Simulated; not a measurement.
Input of the run:

```
crystal:
  lattice:
    - [4.098977, 0.0, 0.0]
    - [0.0, 4.098977, 0.0]
    - [0.0, 0.0, 4.098977]
  atoms:
    - { symbol: Ge, position: [0.0, 0.5, 0.5] }
    - { symbol: Ge, position: [0.5, 0.0, 0.5] }
    - { symbol: Ge, position: [0.5, 0.5, 0.0] }
    - { symbol: Hf, position: [0.0, 0.0, 0.0] }
  symmetry: { tolerance: 0.0003 }
kpoints:
  mp_grid: { grid: [8, 8, 8], shift: [0, 0, 0] }
  band_path:
    path:
      - [0.0, 0.0, 0.0]
      - [0.0, 0.5, 0.0]
      - [0.5, 0.5, 0.0]
      - [0.0, 0.0, 0.0]
      - [0.5, 0.5, 0.5]
      - [0.0, 0.5, 0.0]
      - [0.5, 0.5, 0.5]
      - [0.5, 0.5, 0.0]
    npoints: 20
magnetization:
  spin_polarized: false
scf:
  occupations: { method: gaussian, width: 0.1305 }
  lower_state_search: "off"
  max_iter: 200
hamiltonian:
  pseudopotentials: { kind: paw }
  xc: r2scan
basis:
  ecutwfc: 500
  fft_grid_basis: typed
output:
  forces: true
  stress: true
  eigenvalues: true
  bader: true
  populations: true
  elf: true
  write_potential: true
  volumetric_format: npy
  dos:
    e_range: [-12, 8]
    de: 0.05
    projected: { site_lists: { Ge: [Ge], Hf: [Hf] } }
checkpoint:
  read: saved_state
```

Run as:
```bash
dft run input.yaml --threads 1 --pin off --max-ram 2560MiB --backend cpu --events-out ev --progress --plain --runs-dir out
```

Predict the main features of the band structure and density of states. The path is Γ–X–M–Γ–R–X–R–M.

A metal: 3 bands cross the Fermi level along this path. Bands cross the Fermi level on every line of the path. The density of states at the Fermi level is about 2 per eV and cell (mean within 0.25 eV), or 0.51 per atom. By projected weight, the states within 0.3 eV of the Fermi level are Ge (60 %) and Hf (40 %).

The structure was built from a prototype or by substitution, so it need not be a known phase. Spin-orbit coupling is left out, which matters for Hf.

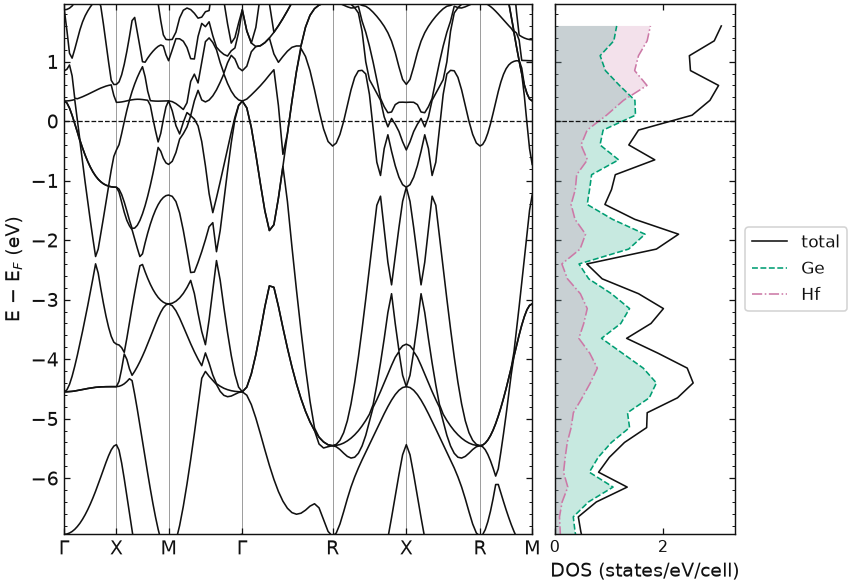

Band structure and density of states. Energies are counted from the Fermi level. The path runs straight from each named point to the next. The partial curves are projected on Löwdin-orthogonalised atomic shells.

Run time: the calculation behind this (4 atoms in its input) needed 34 s (wall time) on one thread of Arm Neoverse V2. The host was shared, so the time is rough. The program was a development build.
